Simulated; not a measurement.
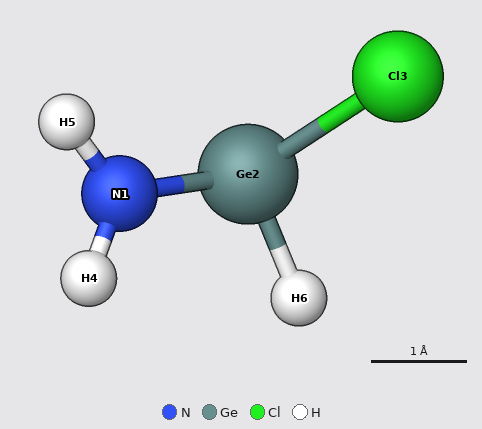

Fig. 1: The input geometry (ball-and-stick view, seen at a tilt; atoms are numbered from 1 in the order of the input). Sticks mark near contacts. Bond lengths as drawn: Cl–Ge 2.18 Å, Ge–H 1.44 Å, Ge–N 1.69 Å and H–N 1.01 Å.

GeNH$_{3}$Cl (charge +1): geometry relaxation

GeNH$_{3}$Cl, charge +1, computed with HF/STO-3G, UHF.

The geometry was optimised with HF/STO-3G. Figures and captions count atoms from 1; the log counts them from 0 in places.

Input file
```yaml
crystal:
  periodic: [false, false, false]
  atoms:
    - {symbol: "N", position_ang: [-0.627018, 0.258071, -0.610315]}
    - {symbol: Ge, position_ang: [0.038107, -0.211731, 0.872739]}
    - {symbol: Cl, position_ang: [1.477441, -1.821529, 0.555253]}
    - {symbol: H, position_ang: [-0.454678, 1.150560, -1.058028]}
    - {symbol: H, position_ang: [-1.197838, -0.332391, -1.201781]}
    - {symbol: H, position_ang: [0.806087, 0.893020, 1.395933]}
basis:
  gaussian: {orbitals: STO-3G}
total_charge: 1
magnetization: {spin_polarized: true, initial_magnetization: 0}
hamiltonian: {xc: hf}
relax: {}
```

Run on 1 thread of Arm Neoverse V1, 24 GiB of memory available, shared host.

Launched with:
```bash
dft run run.yaml --threads 1 --pin off --max-ram 3480MiB --events-out events.jsonl --progress --plain --runs-dir runs
```

Output
```
The last accepted step is kept in runs//last_step.txt (removed where the run ends without a failure and the disk answers)
Functional definition: HF
  name "HF"
  exchange = exact_x
  correlation = 0
421 factors; integrals over basis functions are off by at most 8.8e-6 eV
mean field evaluation 1: about -69702.2495 eV, gradient 1.7e1 eV
mean field evaluation 2: about -69702.2775 eV, gradient 1.7e1 eV
mean field evaluation 4: about -69705.4979 eV, gradient 1.4e0 eV
mean field evaluation 8: about -69705.5312 eV, gradient 1.3e-2 eV
mean field evaluation 16: about -69705.6854 eV, gradient 1.7e-2 eV
mean field evaluation 32: about -69705.6854 eV, gradient 1.8e-4 eV
mean field evaluation 64: about -69705.5467 eV, gradient 1.9e-1 eV
mean field evaluation 96: about -69705.5312 eV, gradient 1.7e-4 eV
mean field -69705.68536350 eV, -2561.6366888983 hartree, gradient 2.0e-5 eV, S^2 0.633736; 3 other end points of the search recorded, 0 dependent functions left out
the calculation of the forces begins
reference -69705.68536350 eV, -2561.6366888983 hartree; 29, 29 occupied and 6, 6 virtual orbitals, 421 factors
relax step   1: F+E_penalty+E_count = -69705.68536350 eV  Δ(F+E_penalty+E_count) = +0.000e0 eV  max|allowed force component| = 2.103e0 eV/Å  Δτ_max = 0.0000 Å  (182 SCF iters, accepted)
these checks for a lower state are left out or cut short: starts, cluster_reference, orbital_swaps, neighbouring_geometries, increment
421 factors; integrals over basis functions are off by at most 8.2e-6 eV
mean field -69706.08632291 eV, -2561.6514238847 hartree, gradient 1.4e-5 eV, S^2 0.484923; 0 other end points of the search recorded, 0 dependent functions left out
the calculation of the forces begins
reference -69706.08632291 eV, -2561.6514238847 hartree; 29, 29 occupied and 6, 6 virtual orbitals, 421 factors
relax step   2: F+E_penalty+E_count = -69706.08632291 eV  Δ(F+E_penalty+E_count) = -4.010e-1 eV  max|allowed force component| = 2.301e0 eV/Å  Δτ_max = 0.1950 Å  (48 SCF iters, accepted)
these checks for a lower state are left out or cut short: starts, cluster_reference, orbital_swaps, neighbouring_geometries, increment
421 factors; integrals over basis functions are off by at most 9.2e-6 eV
mean field -69706.56133975 eV, -2561.6688804315 hartree, gradient 1.2e-5 eV, S^2 0.000000; 0 other end points of the search recorded, 0 dependent functions left out
the calculation of the forces begins
reference -69706.56133975 eV, -2561.6688804315 hartree; 29, 29 occupied and 6, 6 virtual orbitals, 421 factors
relax step   3: F+E_penalty+E_count = -69706.56133975 eV  Δ(F+E_penalty+E_count) = -4.750e-1 eV  max|allowed force component| = 3.835e0 eV/Å  Δτ_max = 0.1901 Å  (56 SCF iters, accepted)
these checks for a lower state are left out or cut short: starts, cluster_reference, orbital_swaps, neighbouring_geometries, increment
421 factors; integrals over basis functions are off by at most 9.5e-6 eV
mean field -69706.88487836 eV, -2561.6807702561 hartree, gradient 4.2e-5 eV, S^2 0.000000; 0 other end points of the search recorded, 0 dependent functions left out
the calculation of the forces begins
reference -69706.88487836 eV, -2561.6807702561 hartree; 29, 29 occupied and 6, 6 virtual orbitals, 421 factors
relax step   4: F+E_penalty+E_count = -69706.88487836 eV  Δ(F+E_penalty+E_count) = -3.235e-1 eV  max|allowed force component| = 2.704e0 eV/Å  Δτ_max = 0.1957 Å  (27 SCF iters, accepted)
these checks for a lower state are left out or cut short: starts, cluster_reference, orbital_swaps, neighbouring_geometries, increment
421 factors; integrals over basis functions are off by at most 1.2e-5 eV
mean field evaluation 128: about -69707.0240 eV, gradient 6.4e-2 eV
mean field -69707.02407500 eV, -2561.6858856382 hartree, gradient 3.4e-5 eV, S^2 0.000000; 0 other end points of the search recorded, 0 dependent functions left out
the calculation of the forces begins
reference -69707.02407500 eV, -2561.6858856382 hartree; 29, 29 occupied and 6, 6 virtual orbitals, 421 factors
relax step   5: F+E_penalty+E_count = -69707.02407500 eV  Δ(F+E_penalty+E_count) = -1.392e-1 eV  max|allowed force component| = 2.301e0 eV/Å  Δτ_max = 0.1181 Å  (30 SCF iters, accepted)
these checks for a lower state are left out or cut short: starts, cluster_reference, orbital_swaps, neighbouring_geometries, increment
421 factors; integrals over basis functions are off by at most 1.4e-5 eV
mean field -69707.09890946 eV, -2561.6886357541 hartree, gradient 4.6e-5 eV, S^2 0.000000; 0 other end points of the search recorded, 0 dependent functions left out
the calculation of the forces begins
reference -69707.09890946 eV, -2561.6886357541 hartree; 29, 29 occupied and 6, 6 virtual orbitals, 421 factors
relax step   6: F+E_penalty+E_count = -69707.09890946 eV  Δ(F+E_penalty+E_count) = -7.483e-2 eV  max|allowed force component| = 2.242e0 eV/Å  Δτ_max = 0.0550 Å  (24 SCF iters, accepted)
these checks for a lower state are left out or cut short: starts, cluster_reference, orbital_swaps, neighbouring_geometries, increment
421 factors; integrals over basis functions are off by at most 1.2e-5 eV
mean field -69707.24049274 eV, -2561.6938388435 hartree, gradient 2.9e-5 eV, S^2 0.000000; 0 other end points of the search recorded, 0 dependent functions left out
the calculation of the forces begins
reference -69707.24049274 eV, -2561.6938388435 hartree; 29, 29 occupied and 6, 6 virtual orbitals, 421 factors
relax step   7: F+E_penalty+E_count = -69707.24049274 eV  Δ(F+E_penalty+E_count) = -1.416e-1 eV  max|allowed force component| = 3.748e-1 eV/Å  Δτ_max = 0.0913 Å  (28 SCF iters, accepted)
these checks for a lower state are left out or cut short: starts, cluster_reference, orbital_swaps, neighbouring_geometries, increment
421 factors; integrals over basis functions are off by at most 1.1e-5 eV
mean field -69707.24298691 eV, -2561.6939305027 hartree, gradient 3.2e-5 eV, S^2 0.000000; 0 other end points of the search recorded, 0 dependent functions left out
the calculation of the forces begins
reference -69707.24298691 eV, -2561.6939305027 hartree; 29, 29 occupied and 6, 6 virtual orbitals, 421 factors
relax step   8: F+E_penalty+E_count = -69707.24298691 eV  Δ(F+E_penalty+E_count) = -2.494e-3 eV  max|allowed force component| = 4.041e-1 eV/Å  Δτ_max = 0.0422 Å  (24 SCF iters, accepted)
these checks for a lower state are left out or cut short: starts, cluster_reference, orbital_swaps, neighbouring_geometries, increment
421 factors; integrals over basis functions are off by at most 1.5e-5 eV
mean field -69707.25464698 eV, -2561.6943590023 hartree, gradient 3.3e-5 eV, S^2 0.000000; 0 other end points of the search recorded, 0 dependent functions left out
the calculation of the forces begins
reference -69707.25464698 eV, -2561.6943590023 hartree; 29, 29 occupied and 6, 6 virtual orbitals, 421 factors
relax step   9: F+E_penalty+E_count = -69707.25464698 eV  Δ(F+E_penalty+E_count) = -1.166e-2 eV  max|allowed force component| = 2.174e-1 eV/Å  Δτ_max = 0.0545 Å  (23 SCF iters, accepted)
these checks for a lower state are left out or cut short: starts, cluster_reference, orbital_swaps, neighbouring_geometries, increment
421 factors; integrals over basis functions are off by at most 1.5e-5 eV
mean field -69707.25672242 eV, -2561.6944352733 hartree, gradient 2.9e-5 eV, S^2 0.000000; 0 other end points of the search recorded, 0 dependent functions left out
the calculation of the forces begins
reference -69707.25672242 eV, -2561.6944352733 hartree; 29, 29 occupied and 6, 6 virtual orbitals, 421 factors
relax step  10: F+E_penalty+E_count = -69707.25672242 eV  Δ(F+E_penalty+E_count) = -2.075e-3 eV  max|allowed force component| = 3.672e-2 eV/Å  Δτ_max = 0.0119 Å  (24 SCF iters, accepted)
these checks for a lower state are left out or cut short: starts, cluster_reference, orbital_swaps, neighbouring_geometries, increment
421 factors; integrals over basis functions are off by at most 1.5e-5 eV
mean field evaluation 160: about -69707.2566 eV, gradient 2.3e-5 eV
mean field -69707.25659156 eV, -2561.6944304644 hartree, gradient 2.9e-5 eV, S^2 0.000000; 0 other end points of the search recorded, 0 dependent functions left out
the calculation of the forces begins
reference -69707.25659156 eV, -2561.6944304644 hartree; 29, 29 occupied and 6, 6 virtual orbitals, 421 factors
relax step  11: F+E_penalty+E_count = -69707.25659156 eV  Δ(F+E_penalty+E_count) = +1.309e-4 eV  max|allowed force component| = 3.101e-2 eV/Å  Δτ_max = 0.0099 Å  (25 SCF iters, rejected (line search))
these checks for a lower state are left out or cut short: starts, cluster_reference, orbital_swaps, neighbouring_geometries, increment
421 factors; integrals over basis functions are off by at most 1.5e-5 eV
mean field -69707.25678416 eV, -2561.6944375421 hartree, gradient 2.9e-5 eV, S^2 0.000000; 0 other end points of the search recorded, 0 dependent functions left out
the calculation of the forces begins
reference -69707.25678416 eV, -2561.6944375421 hartree; 29, 29 occupied and 6, 6 virtual orbitals, 421 factors
relax step  12: F+E_penalty+E_count = -69707.25678416 eV  Δ(F+E_penalty+E_count) = -6.174e-5 eV  max|allowed force component| = 1.172e-3 eV/Å  Δτ_max = 0.0024 Å  (26 SCF iters, accepted)
```

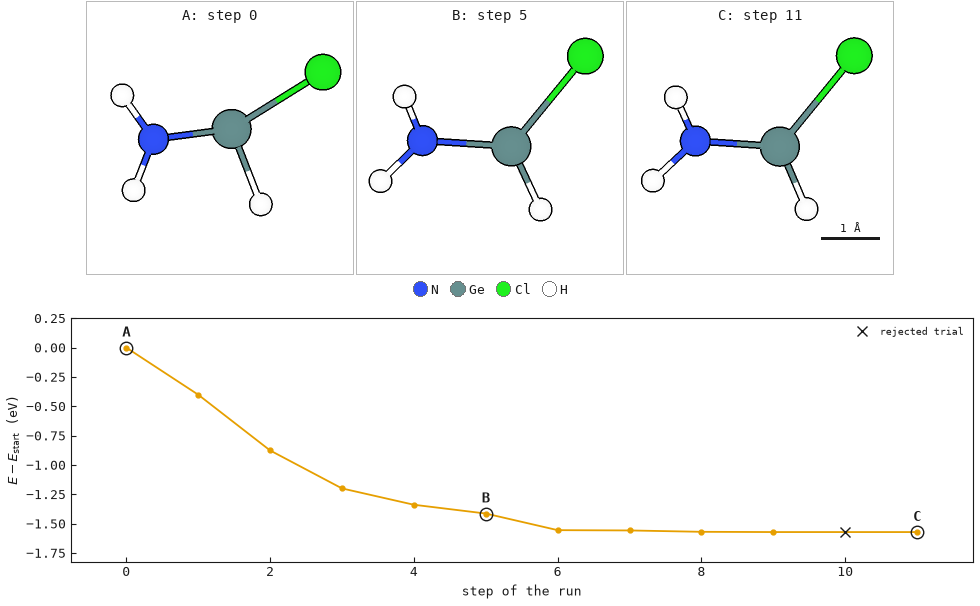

Fig. 2: Frames of the relaxation (ball-and-stick view, seen at a tilt) above the curves, on which the letters mark them (the first geometry is step 0 here and step 1 in the log).

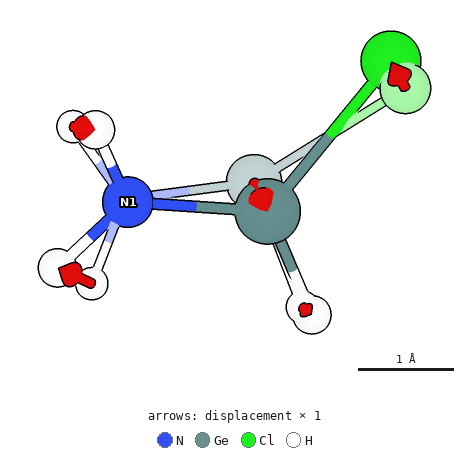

Fig. 3: Start (faint) and end (solid) with the displacements as red arrows, at true length (ball-and-stick view, seen at a tilt). The two geometries are laid on each other by the best rigid fit. The energy falls by 1.571 eV in 11 geometry steps. The largest force component goes from 2.1 to 0.0012 eV/Å. The line search rejected the trial step at point 10 (counted from 0) and went back. The atom that moves furthest after the best rigid fit is H4 (0.57 Å). Largest moves by element: H 0.57 Å, Ge 0.54 Å, Cl 0.40 Å, N 0.08 Å. Among the contacts that change: N1–Ge2 1.692 → 1.603 Å, Ge2–Cl3 2.183 → 2.098 Å, N1–H4 1.013 → 1.022 Å, Ge2–H6 1.444 → 1.450 Å. Among the angles that change: N1–Ge2–H6 108.3° → 124.5°, Cl3–Ge2–H6 105.4° → 119.6°, N1–Ge2–Cl3 109.7° → 115.9°. (Atoms are counted from 1 in the order of the input.)

```
421 factors; integrals over basis functions are off by at most 1.5e-5 eV
mean field -69707.25678416 eV, -2561.6944375421 hartree, gradient 2.9e-5 eV, S^2 0.000000; 1 other end points of the search recorded, 0 dependent functions left out
the calculation of the forces begins
reference -69707.25678416 eV, -2561.6944375421 hartree; 29, 29 occupied and 6, 6 virtual orbitals, 421 factors
Total energy: -69707.25678416 eV, -2561.6944375421 hartree
Atom 0 at    -0.560382     0.267122    -0.651721 Å, force    -0.000135    -0.000262    -0.000081 eV/Å
Atom 1 at     0.442474    -0.034279     0.561539 Å, force    -0.000754    -0.000435    -0.001172 eV/Å
Atom 2 at     1.138743    -2.007767     0.705930 Å, force    -0.000122     0.000307    -0.000129 eV/Å
Atom 3 at    -0.981707     1.177014    -0.851440 Å, force     0.000304    -0.000036     0.000178 eV/Å
Atom 4 at    -0.875934    -0.417726    -1.341994 Å, force     0.000170    -0.000182     0.000203 eV/Å
Atom 5 at     0.878906     0.951635     1.531488 Å, force     0.000536     0.000608     0.001001 eV/Å
Dipole moment:    -0.467639     0.915329    -0.259218 e Å
```

Trajectory as extended XYZ (Å, eV, eV/Å), 12 frames, from step=1 to step=12
```
6
Properties=species:S:1:pos:R:3:forces:R:3 step=1 energy=-69705.68536
N    -0.6270    0.2581   -0.6103    0.5222  -0.8601   0.1917
Ge    0.0381   -0.2117    0.8727    2.1034  -0.5114   0.5799
Cl    1.4774   -1.8215    0.5553   -1.2505   0.3444   0.2368
H    -0.4547    1.1506   -1.0580   -0.4697   1.6963  -0.2565
H    -1.1978   -0.3324   -1.2018   -0.7216  -0.8906  -1.0818
H     0.8061    0.8930    1.3959   -0.1838   0.2214   0.3299
6
Properties=species:S:1:pos:R:3:forces:R:3 step=2 energy=-69706.08632
N    -0.5220    0.2099   -0.6736   -0.7841   2.3005  -0.6005
Ge    0.1497   -0.1897    0.8481    1.0850   0.0707  -0.7393
Cl    1.3896   -1.9033    0.5809   -0.5829   0.0330   0.3664
H    -0.6181    1.2415   -1.0029   -0.1362  -2.1432   0.9401
H    -1.1675   -0.3791   -1.2358    0.4693  -0.1893  -0.2199
H     0.8103    0.9566    1.4370   -0.0511  -0.0718   0.2533
6
Properties=species:S:1:pos:R:3:forces:R:3 step=3 energy=-69706.56134
N    -0.5584    0.2618   -0.6718   -0.2090  -0.3023   1.0654
Ge    0.2789   -0.1522    0.7737   -0.1684   0.9886  -3.8355
Cl    1.3044   -2.0067    0.6481   -0.6898   0.3855   0.4184
H    -0.7941    1.2683   -0.9363    0.2392  -2.0539   0.7239
H    -1.0388   -0.4279   -1.3196    1.0267   1.2660   1.0569
H     0.8502    0.9928    1.4598   -0.1987  -0.2839   0.5709
6
Properties=species:S:1:pos:R:3:forces:R:3 step=4 energy=-69706.88488
N    -0.6046    0.2886   -0.6726    1.4654  -2.5294   1.4372
Ge    0.4265   -0.1097    0.6526   -1.6118   1.3153  -2.7036
Cl    1.2466   -2.0530    0.6986   -0.3801   0.4488   0.1001
H    -0.8688    1.2500   -0.9145   -0.1810  -0.2293   0.1174
H    -0.9958   -0.4370   -1.3413    0.7421   1.5745   1.1264
H     0.8382    0.9972    1.5310   -0.0346  -0.5798  -0.0774
6
Properties=species:S:1:pos:R:3:forces:R:3 step=5 energy=-69707.02407
N    -0.6014    0.2832   -0.7049    1.6809  -1.1570   2.0753
Ge    0.4357   -0.0598    0.6152   -1.5589   0.9515  -2.3012
Cl    1.1911   -2.0050    0.7367   -0.1368  -0.0369  -0.0336
H    -0.9716    1.2231   -0.8966   -0.0018  -0.3746  -0.0273
H    -0.9361   -0.4384   -1.3765    0.2934   0.8312   0.5832
H     0.9245    0.9330    1.5799   -0.2768  -0.2143  -0.2964
6
Properties=species:S:1:pos:R:3:forces:R:3 step=6 energy=-69707.09891
N    -0.5962    0.2740   -0.6950    1.7040  -0.2836   2.2417
Ge    0.4488   -0.0413    0.6035   -1.5201   0.6446  -2.0872
Cl    1.1485   -2.0045    0.7318   -0.0213  -0.0955  -0.0216
H    -1.0127    1.1974   -0.8705    0.0855  -0.3499  -0.0574
H    -0.8837   -0.4277   -1.3851   -0.0200   0.1718   0.1160
H     0.9374    0.9380    1.5691   -0.2282  -0.0874  -0.1915
6
Properties=species:S:1:pos:R:3:forces:R:3 step=7 energy=-69707.24049
N    -0.5669    0.2783   -0.6591   -0.1030  -0.2552  -0.2330
Ge    0.4421   -0.0513    0.5396   -0.0720   0.2124   0.0869
Cl    1.1671   -1.9966    0.7486    0.0186  -0.2714  -0.1025
H    -0.9788    1.2019   -0.8405    0.0648  -0.3079  -0.0344
H    -0.8896   -0.4128   -1.3483   -0.0036   0.3748   0.1098
H     0.8682    0.9164    1.5135    0.0951   0.2473   0.1733
6
Properties=species:S:1:pos:R:3:forces:R:3 step=8 energy=-69707.24299
N    -0.5662    0.2500   -0.6650    0.0021   0.4041   0.1527
Ge    0.4379   -0.0425    0.5529    0.0178  -0.3639  -0.1297
Cl    1.1649   -2.0042    0.7460   -0.0499   0.0647  -0.0464
H    -0.9622    1.1846   -0.8138   -0.0534  -0.2160  -0.1696
H    -0.9062   -0.3966   -1.3835    0.1131   0.0161   0.1805
H     0.8739    0.9448    1.5172   -0.0297   0.0950   0.0125
6
Properties=species:S:1:pos:R:3:forces:R:3 step=9 energy=-69707.25465
N    -0.5578    0.2597   -0.6512   -0.0734   0.2174  -0.0115
Ge    0.4429   -0.0326    0.5631   -0.0220  -0.0093  -0.0352
Cl    1.1336   -2.0004    0.7016    0.0817  -0.1779   0.0388
H    -0.9745    1.1741   -0.8431   -0.0201  -0.0456  -0.0443
H    -0.8779   -0.4183   -1.3449    0.0099  -0.0470  -0.0051
H     0.8759    0.9534    1.5283    0.0239   0.0623   0.0574
6
Properties=species:S:1:pos:R:3:forces:R:3 step=10 energy=-69707.25672
N    -0.5601    0.2671   -0.6515   -0.0251   0.0056  -0.0306
Ge    0.4430   -0.0355    0.5611   -0.0033   0.0367   0.0132
Cl    1.1394   -2.0079    0.7077    0.0050  -0.0172  -0.0026
H    -0.9827    1.1766   -0.8513    0.0168  -0.0011   0.0184
H    -0.8765   -0.4158   -1.3433    0.0102  -0.0126   0.0106
H     0.8791    0.9515    1.5312   -0.0035  -0.0114  -0.0090
6
Properties=species:S:1:pos:R:3:forces:R:3 step=11 energy=-69707.25659 accepted=F
N    -0.5611    0.2669   -0.6516    0.0266  -0.0077   0.0310
Ge    0.4401   -0.0346    0.5631    0.0113  -0.0094  -0.0112
Cl    1.1424   -2.0067    0.7026   -0.0110   0.0049   0.0070
H    -0.9743    1.1791   -0.8559   -0.0284   0.0101  -0.0052
H    -0.8812   -0.4199   -1.3374   -0.0017  -0.0007  -0.0233
H     0.8762    0.9512    1.5330    0.0032   0.0029   0.0017
6
Properties=species:S:1:pos:R:3:forces:R:3 step=12 energy=-69707.25678
N    -0.5604    0.2671   -0.6517   -0.0001  -0.0003  -0.0001
Ge    0.4425   -0.0343    0.5615   -0.0008  -0.0004  -0.0012
Cl    1.1387   -2.0078    0.7059   -0.0001   0.0003  -0.0001
H    -0.9817    1.1770   -0.8514    0.0003   0.0000   0.0002
H    -0.8759   -0.4177   -1.3420    0.0002  -0.0002   0.0002
H     0.8789    0.9516    1.5315    0.0005   0.0006   0.0010
```

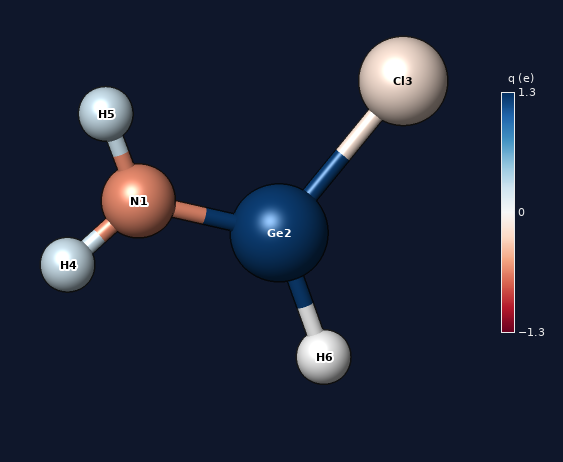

Fig. 4: Mulliken charges, as the colour of each atom (ball-and-stick view, seen at an oblique angle; atoms are numbered from 1 in the order of the input; Mulliken charges depend strongly on the basis). By element: N −0.61, Ge +1.23, Cl −0.18 and H +0.01 to +0.28 e.

Summary

```tsv
quantity	value
outcome	converged
total energy	−2561.694438 hartree
basis functions	35
largest force	0.001 eV/Å
SCF solution under orbital rotations	stable
wall time	13 s
peak memory	0.11 GiB
```
